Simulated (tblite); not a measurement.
## C20H10Si20: geometry relaxation (part 1 of 2)

System: C20H10Si20 ((5,0) SiC nanotube piece).
Method: GFN2-xTB geometry optimisation, gas phase (tblite 0.8.0).

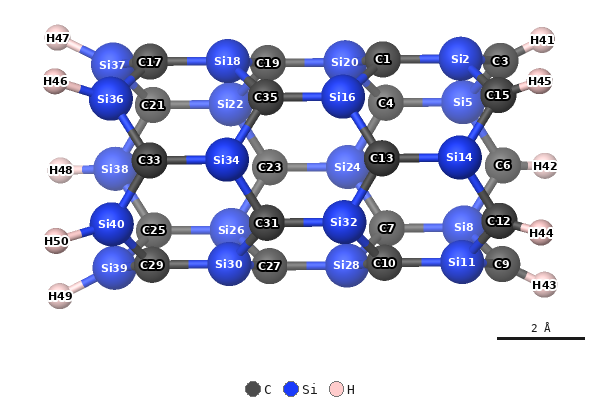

Figure 1. The input geometry (ball-and-stick view, seen at a tilt; atoms are numbered from 1 in the order of the input). Bond lengths as drawn: C–H 1.08 to 1.09 Å, C–Si 1.75 to 1.80 Å and H–Si 1.44 Å.

**The input**
```
{"job": {"kind": "relax", "xc": "GFN2-xTB", "basis": "xTB"}, "charge": 0, "multiplicity": 1}
C      2.000000     1.447700    -1.821800
Si     1.991900     1.452100    -3.616300
C      0.767300     2.343100    -4.503000
C     -0.762800     2.349800    -1.826400
Si    -0.763100     2.344200    -3.606000
C     -1.998400     1.449000    -4.506600
C     -2.466000     0.001700    -1.823500
Si    -2.462700     0.002700    -3.607900
C     -1.992400    -1.451600    -4.504400
C     -0.764900    -2.346200    -1.818600
Si    -0.764200    -2.346600    -3.611500
C      0.759600    -2.347400    -4.504000
C      1.991700    -1.448800    -1.815200
Si     1.997300    -1.450100    -3.612100
C      2.463900     0.005100    -4.503800
Si     2.464200     0.000600    -0.919300
C      1.995500     1.451400     3.548300
Si     1.994000     1.446100     1.757200
C      0.761500     2.347200     0.866100
Si     0.764900     2.346300    -0.922900
C     -0.764400     2.349200     3.548900
Si    -0.763000     2.346900     1.758000
C     -1.991700     1.454100     0.870200
Si    -1.999300     1.445200    -0.927100
C     -2.465600     0.002600     3.548300
Si    -2.472200    -0.000900     1.760700
C     -1.994400    -1.447200     0.862900
Si    -1.995700    -1.448900    -0.924400
C     -0.761500    -2.345000     3.545400
Si    -0.761000    -2.345000     1.761600
C      0.765700    -2.344800     0.862500
Si     0.760200    -2.344100    -0.925400
C      1.994100    -1.449400     3.545500
Si     1.997200    -1.450800     1.761900
C      2.467300     0.001800     0.860300
Si     2.466600     0.002200     4.439100
Si     0.761300     2.345500     4.437900
Si    -1.994200     1.452000     4.439400
Si    -1.994000    -1.453400     4.441900
Si     0.757300    -2.342000     4.443200
H      0.918900     2.826000    -5.464700
H     -2.400000     1.742400    -5.464800
H     -2.401000    -1.747000    -5.472100
H      0.921600    -2.828800    -5.470300
H      2.970200     0.001700    -5.466100
H      3.135000     0.001600     5.712800
H      0.971800     2.983500     5.715600
H     -2.538100     1.846400     5.718500
H     -2.536200    -1.843400     5.716400
H      0.971300    -2.982700     5.718200
```

The first line tells a small driver script what to run in tblite; the rest is the geometry in Å.

Launched with:
```bash
OMP_NUM_THREADS=4 python <driver script> task.json out
```

**Output**
```
step      E/eV     max force
  0   -2210.25434    2.768
  1   -2211.55006    1.770
  2   -2214.43753    2.585
  3   -2216.32534    1.721
  4   -2216.59888    0.975
  5   -2216.75479    0.542
  6   -2216.82453    0.603
  7   -2216.94921    0.697
  8   -2217.05337    0.563
  9   -2217.13324    0.379
 10   -2217.17420    0.288
 11   -2217.20265    0.336
 12   -2217.22667    0.335
 13   -2217.24373    0.232
 14   -2217.25718    0.192
 15   -2217.27169    0.220
 16   -2217.28974    0.240
 17   -2217.30813    0.233
 18   -2217.32098    0.170
 19   -2217.32756    0.128
 20   -2217.33082    0.095
 21   -2217.33260    0.068
 22   -2217.33386    0.054
 23   -2217.33517    0.072
 24   -2217.33689    0.081
 25   -2217.33923    0.083
 26   -2217.34200    0.104
 27   -2217.34471    0.087
 28   -2217.34703    0.078
 29   -2217.34906    0.070
 30   -2217.35101    0.075
 31   -2217.35282    0.081
 32   -2217.35431    0.062
 33   -2217.35539    0.047
 34   -2217.35620    0.050
 35   -2217.35692    0.058
 36   -2217.35760    0.047
 37   -2217.35816    0.036
 38   -2217.35848    0.020
 39   -2217.35864    0.020
```

**Trajectory as extended XYZ (Å, eV, eV/Å), 10 of the 24 frames kept, from step=0 to step=39**
```
50
Properties=species:S:1:pos:R:3:forces:R:3 step=0 energy=-2210.25434
C     2.0000    1.4477   -1.8218    1.3850   1.2170  -0.2420
Si    1.9919    1.4521   -3.6163    1.0630   0.5360   0.1340
C     0.7673    2.3431   -4.5030    0.1200   2.1590  -1.7270
C    -0.7628    2.3498   -1.8264   -0.5840   1.6480   0.3610
Si   -0.7631    2.3442   -3.6060   -0.2430   0.8850  -0.7960
C    -1.9984    1.4490   -4.5066   -1.4140   1.2610  -1.3740
C    -2.4660    0.0017   -1.8235   -1.9170  -0.2050  -0.0870
Si   -2.4627    0.0027   -3.6079   -0.9910  -0.1760  -0.5830
C    -1.9924   -1.4516   -4.5044   -1.8360  -1.0250  -1.7130
C    -0.7649   -2.3462   -1.8186   -0.5830  -1.8150  -0.3290
Si   -0.7642   -2.3466   -3.6115   -0.2520  -1.0380  -0.1630
C     0.7596   -2.3474   -4.5040    0.7950  -1.9310  -1.7010
C     1.9917   -1.4488   -1.8152    1.6200  -1.0430  -0.5090
Si    1.9973   -1.4501   -3.6121    0.7660  -0.5720  -0.1970
C     2.4639    0.0051   -4.5038    2.0830  -0.2770  -1.6910
Si    2.4642    0.0006   -0.9193    0.7800  -0.0140   0.0010
C     1.9955    1.4514    3.5483    1.3620   0.9780   0.5780
Si    1.9940    1.4461    1.7572    0.5990   0.5490  -0.1250
C     0.7615    2.3472    0.8661    0.6580   1.8300  -0.0390
Si    0.7649    2.3463   -0.9229    0.1530   0.6460   0.1120
C    -0.7644    2.3492    3.5489   -0.4450   1.6290   0.6020
Si   -0.7630    2.3469    1.7580   -0.1020   0.8750  -0.0240
C    -1.9917    1.4541    0.8702   -1.8090   0.8480  -0.3450
Si   -1.9993    1.4452   -0.9271   -0.3480   0.7810   0.5260
C    -2.4656    0.0026    3.5483   -1.6060  -0.1880   0.8130
Si   -2.4722   -0.0009    1.7607   -0.7340   0.1130  -0.3220
C    -1.9944   -1.4472    0.8629   -1.4930  -1.1470   0.0930
Si   -1.9957   -1.4489   -0.9244   -0.6520  -0.4090   0.2690
C    -0.7615   -2.3450    3.5454   -0.5680  -1.5910   0.7790
Si   -0.7610   -2.3450    1.7616   -0.1810  -0.7070  -0.5130
C     0.7657   -2.3448    0.8625    0.4520  -1.8210   0.1200
Si    0.7602   -2.3441   -0.9254    0.1780  -0.7980   0.3690
C     1.9941   -1.4494    3.5455    1.2870  -0.9520   0.9360
Si    1.9972   -1.4508    1.7619    0.6640  -0.3510  -0.4610
C     2.4673    0.0018    0.8603    1.9020  -0.2050   0.3460
Si    2.4666    0.0022    4.4391    1.1730  -0.1140   0.3800
Si    0.7613    2.3455    4.4379    0.3650   1.2120   0.5100
Si   -1.9942    1.4520    4.4394   -1.0790   0.6870   0.5580
Si   -1.9940   -1.4534    4.4419   -1.0540  -0.5010   0.3310
Si    0.7573   -2.3420    4.4432    0.5530  -1.0980   0.4610
H     0.9189    2.8260   -5.4647   -0.0800  -0.2320   0.2640
H    -2.4000    1.7424   -5.4648    0.1160  -0.0880   0.0840
H    -2.4010   -1.7470   -5.4721    0.2440   0.1890   0.3920
H     0.9216   -2.8288   -5.4703   -0.1160   0.2910   0.3980
H     2.9702    0.0017   -5.4661   -0.2550   0.0080   0.2790
H     3.1350    0.0016    5.7128    0.1830  -0.0020   0.7110
H     0.9718    2.9835    5.7156    0.0390   0.1240   0.6190
H    -2.5381    1.8464    5.7185   -0.0970   0.0720   0.5970
H    -2.5362   -1.8434    5.7164   -0.1400  -0.1090   0.6960
H     0.9713   -2.9827    5.7182    0.0380  -0.1320   0.6230
50
Properties=species:S:1:pos:R:3:forces:R:3 step=3 energy=-2216.32534
C     2.1899    1.6002   -1.8231    0.0280  -0.2290   0.2350
Si    2.1046    1.5221   -3.6927   -0.5050  -0.0680  -0.5930
C     0.8108    2.5445   -4.5490    0.6940  -0.1430   1.5690
C    -0.8366    2.5756   -1.8092    0.0590   0.0150  -0.3970
Si   -0.7991    2.4629   -3.7106   -0.0740  -0.1770   0.3470
C    -2.1557    1.5727   -4.5455   -0.3220  -0.0890   1.3100
C    -2.7119   -0.0023   -1.8212    0.2330   0.1910   0.0510
Si   -2.5890   -0.0076   -3.7113    0.2300   0.3540   0.2290
C    -2.1614   -1.5658   -4.5467    0.0520  -0.3780   1.3530
C    -0.8394   -2.5818   -1.8287    0.0720   0.1930   0.3100
Si   -0.7976   -2.4678   -3.7038    0.0010   0.3120  -0.1840
C     0.8302   -2.5368   -4.5439   -0.1700  -0.2420   1.3820
C     2.1929   -1.5919   -1.8363   -0.2310   0.0650   0.5180
Si    2.0921   -1.5238   -3.7027   -0.0960   0.1490  -0.2040
C     2.6673   -0.0092   -4.5471    0.0910   0.3710   1.5170
Si    2.5566   -0.0010   -0.9503    0.2860   0.0090  -0.7610
C     2.1743    1.5812    3.6359   -0.0550  -0.0290   0.0980
Si    2.0728    1.5112    1.7444    0.3090   0.0710   0.3760
C     0.8450    2.5949    0.9002   -0.1030  -0.0300   0.4630
Si    0.7863    2.4276   -0.9472    0.1750   0.3320  -0.8590
C    -0.8309    2.5607    3.6392   -0.0540  -0.1060   0.0620
Si   -0.7913    2.4454    1.7444   -0.2480   0.1670   0.3350
C    -2.2124    1.5947    0.8979    0.2820   0.3160   0.7300
Si   -2.0594    1.5111   -0.9379   -0.5310  -0.2510  -1.2950
C    -2.6838   -0.0025    3.6419   -0.0250   0.2090  -0.1220
Si   -2.5674    0.0042    1.7406   -0.3270  -0.1400   0.5990
C    -2.2030   -1.5997    0.9086   -0.0460   0.0170   0.2870
Si   -2.0708   -1.5013   -0.9427   -0.2010  -0.1860  -1.0890
C    -0.8313   -2.5557    3.6417    0.0690   0.0690  -0.0810
Si   -0.7914   -2.4377    1.7339   -0.1770  -0.3190   0.8390
C     0.8408   -2.5935    0.9075    0.1280  -0.0140   0.2600
Si    0.7873   -2.4328   -0.9417    0.1440  -0.2250  -1.1880
C     2.1708   -1.5784    3.6452    0.0450   0.0060  -0.2290
Si    2.0775   -1.5090    1.7377    0.2170  -0.2680   0.7140
C     2.7290   -0.0049    0.9136   -0.0250   0.2150   0.0480
Si    2.6295   -0.0011    4.4556    0.0090   0.1230  -0.6800
Si    0.8135    2.5046    4.4599   -0.0190  -0.0810  -0.8740
Si   -2.1321    1.5470    4.4623    0.1440   0.0200  -0.9320
Si   -2.1305   -1.5419    4.4566    0.1400  -0.2100  -0.6600
Si    0.8151   -2.4977    4.4624   -0.2300  -0.0320  -0.8220
H     0.9260    2.8486   -5.5511    0.0440   0.1670  -0.7810
H    -2.4203    1.7571   -5.5526   -0.0970   0.0940  -0.6580
H    -2.4169   -1.7577   -5.5513   -0.1350  -0.1050  -0.7750
H     0.9255   -2.8465   -5.5460    0.0720  -0.1710  -0.8040
H     2.9923    0.0020   -5.5494    0.1730  -0.0180  -0.7750
H     3.1643    0.0016    5.8238    0.0190   0.0050   0.1520
H     0.9797    3.0081    5.8210    0.0200   0.0630   0.2760
H    -2.5584    1.8614    5.8225   -0.0600   0.0420   0.2930
H    -2.5588   -1.8604    5.8250   -0.0240  -0.0060   0.1560
H     0.9787   -3.0074    5.8231    0.0200  -0.0570   0.2560
50
Properties=species:S:1:pos:R:3:forces:R:3 step=5 energy=-2216.75479
C     2.2089    1.6065   -1.8209   -0.0830  -0.1140  -0.1180
Si    2.0990    1.5261   -3.7102   -0.1160  -0.1120   0.0690
C     0.8385    2.5755   -4.5154    0.0590   0.4870   0.2040
C    -0.8428    2.5967   -1.8212    0.0020  -0.1320  -0.1070
Si   -0.8029    2.4670   -3.7087    0.1030  -0.1550  -0.0220
C    -2.1920    1.5912   -4.5166   -0.3540   0.3080   0.2550
C    -2.7279    0.0016   -1.8231    0.1140  -0.0410  -0.1110
Si   -2.5919    0.0000   -3.7108    0.1630  -0.0640  -0.0020
C    -2.1897   -1.5949   -4.5164   -0.4290  -0.2150   0.2260
C    -0.8447   -2.5974   -1.8239    0.0230   0.1370  -0.0730
Si   -0.8011   -2.4687   -3.7115    0.0360   0.1450   0.0540
C     0.8371   -2.5778   -4.5144    0.1650  -0.4670   0.2200
C     2.2050   -1.6028   -1.8260   -0.1000   0.0760  -0.0450
Si    2.0974   -1.5251   -3.7119   -0.1180   0.1210   0.0250
C     2.7062    0.0006   -4.5154    0.4890  -0.0040   0.2180
Si    2.5816   -0.0004   -0.9758    0.2190   0.0110   0.0730
C     2.1902    1.5930    3.6471   -0.0230  -0.0180  -0.0490
Si    2.0936    1.5221    1.7534    0.0860   0.0560  -0.1690
C     0.8486    2.6150    0.9160   -0.0810  -0.2250  -0.0080
Si    0.7967    2.4527   -0.9746    0.0910   0.2380   0.0490
C    -0.8383    2.5783    3.6490    0.0280  -0.0220  -0.0680
Si   -0.8016    2.4651    1.7540   -0.0170   0.0970  -0.1510
C    -2.2238    1.6154    0.9175    0.1840  -0.1250  -0.0520
Si   -2.0869    1.5154   -0.9746   -0.1780   0.1860   0.0690
C    -2.7058    0.0017    3.6485    0.0240  -0.0340  -0.0310
Si   -2.5909    0.0010    1.7553   -0.0980   0.0090  -0.1640
C    -2.2222   -1.6127    0.9182    0.1760   0.1190  -0.0810
Si   -2.0895   -1.5167   -0.9761   -0.1540  -0.1620   0.0720
C    -0.8366   -2.5743    3.6485   -0.0090   0.0170  -0.0630
Si   -0.8001   -2.4608    1.7547   -0.0050  -0.1110  -0.1800
C     0.8498   -2.6152    0.9170   -0.0830   0.2240  -0.0550
Si    0.7965   -2.4555   -0.9770    0.0740  -0.2070   0.0840
C     2.1892   -1.5907    3.6494   -0.0250   0.0190  -0.0510
Si    2.0959   -1.5237    1.7546    0.0780  -0.0460  -0.1670
C     2.7500   -0.0003    0.9188   -0.2380  -0.0090  -0.0750
Si    2.6468    0.0017    4.4358    0.0540  -0.0070  -0.0860
Si    0.8179    2.5193    4.4351    0.0050   0.0550  -0.0800
Si   -2.1424    1.5580    4.4364   -0.0420   0.0390  -0.0660
Si   -2.1411   -1.5561    4.4368   -0.0750   0.0070  -0.0850
Si    0.8155   -2.5148    4.4387    0.0680  -0.0550  -0.0870
H     0.9254    2.8484   -5.5688   -0.0550  -0.1740   0.3630
H    -2.4197    1.7576   -5.5690    0.1320  -0.0960   0.3050
H    -2.4167   -1.7577   -5.5708    0.1390   0.0990   0.3380
H     0.9258   -2.8466   -5.5661   -0.0540   0.1480   0.2890
H     2.9919    0.0014   -5.5674   -0.1680   0.0000   0.3180
H     3.1662    0.0018    5.8359   -0.0810   0.0010  -0.1960
H     0.9805    3.0108    5.8362   -0.0280  -0.0770  -0.1990
H    -2.5608    1.8630    5.8377    0.0660  -0.0510  -0.2030
H    -2.5605   -1.8613    5.8370    0.0650   0.0490  -0.1940
H     0.9795   -3.0100    5.8377   -0.0310   0.0780  -0.1920
50
Properties=species:S:1:pos:R:3:forces:R:3 step=8 energy=-2217.05337
C     2.1940    1.5865   -1.8307   -0.0940   0.1490   0.0610
Si    2.0728    1.5094   -3.7094    0.2550   0.0890   0.2830
C     0.8662    2.6559   -4.4447   -0.0390   0.4390  -0.2850
C    -0.8384    2.5763   -1.8391    0.0560  -0.0220   0.3750
Si   -0.7920    2.4421   -3.7042   -0.1000   0.1560  -0.0640
C    -2.2608    1.6415   -4.4460   -0.2280   0.2420  -0.2310
C    -2.7046   -0.0009   -1.8342   -0.0550  -0.0470   0.1550
Si   -2.5652    0.0000   -3.7050   -0.1960  -0.0150  -0.0010
C    -2.2599   -1.6426   -4.4464   -0.3150  -0.1940  -0.2980
C    -0.8378   -2.5733   -1.8274    0.0200  -0.0870  -0.0400
Si   -0.7952   -2.4421   -3.7059    0.0070  -0.2020   0.1350
C     0.8620   -2.6616   -4.4454    0.1920  -0.2760  -0.2970
C     2.1856   -1.5889   -1.8228    0.0980  -0.0090  -0.1750
Si    2.0777   -1.5067   -3.7082    0.0850  -0.1470   0.2140
C     2.7930    0.0061   -4.4459    0.3840  -0.1750  -0.2970
Si    2.6171    0.0004   -0.9831   -0.2540  -0.0190   0.1350
C     2.1878    1.5911    3.6360    0.1160   0.0760  -0.2260
Si    2.1124    1.5321    1.7378   -0.1390  -0.0260  -0.0950
C     0.8367    2.5830    0.9183    0.1230   0.1330  -0.3880
Si    0.8115    2.4910   -0.9872   -0.1620  -0.3070   0.2160
C    -0.8366    2.5754    3.6351   -0.0340   0.1510  -0.1750
Si   -0.8084    2.4834    1.7402    0.1020  -0.0730  -0.1020
C    -2.1948    1.6024    0.9194   -0.2650  -0.0970  -0.4610
Si   -2.1214    1.5358   -0.9921    0.3380  -0.0260   0.4030
C    -2.7055    0.0021    3.6365   -0.1140  -0.0390  -0.1310
Si   -2.6112   -0.0005    1.7426    0.1740   0.0490  -0.2400
C    -2.1978   -1.5959    0.9099   -0.0600  -0.0770  -0.1700
Si   -2.1161   -1.5404   -0.9887    0.1510   0.2170   0.3100
C    -0.8367   -2.5722    3.6345   -0.0390  -0.1210  -0.0950
Si   -0.8056   -2.4828    1.7442    0.0310   0.1650  -0.3260
C     0.8409   -2.5838    0.9111   -0.0090  -0.1050  -0.1970
Si    0.8087   -2.4887   -0.9897   -0.1190   0.2130   0.3570
C     2.1888   -1.5887    3.6331    0.0850  -0.0630  -0.0630
Si    2.1119   -1.5351    1.7430   -0.0990   0.1280  -0.3000
C     2.7157    0.0016    0.9069    0.1220  -0.1020  -0.0630
Si    2.6555    0.0028    4.4051   -0.0240  -0.0530   0.0670
Si    0.8191    2.5263    4.4022    0.0270   0.0110   0.1600
Si   -2.1465    1.5638    4.4036   -0.0460  -0.0390   0.1590
Si   -2.1488   -1.5608    4.4065    0.0010   0.0550   0.0510
Si    0.8199   -2.5246    4.4048    0.0370   0.0190   0.1130
H     0.9180    2.8254   -5.5289   -0.0220  -0.0850   0.4050
H    -2.4006    1.7442   -5.5318    0.0730  -0.0590   0.4360
H    -2.3986   -1.7449   -5.5344    0.0780   0.0650   0.4880
H     0.9186   -2.8272   -5.5354   -0.0470   0.1060   0.5510
H     2.9694    0.0013   -5.5320   -0.0960   0.0140   0.4500
H     3.1539    0.0020    5.8078   -0.0220  -0.0040  -0.1250
H     0.9764    3.0000    5.8098   -0.0170  -0.0390  -0.1850
H    -2.5517    1.8559    5.8112    0.0370  -0.0250  -0.1870
H    -2.5508   -1.8538    5.8093    0.0190   0.0120  -0.1240
H     0.9751   -2.9988    5.8120   -0.0150   0.0430  -0.1830
```

The GFN2-xTB geometry optimisation behind this (50 atoms in its input) needed 9.8 s of wall time on 4 threads of Arm Neoverse V1, with a peak memory of 0.16 GiB. The host was shared with other jobs, which can slow a run.
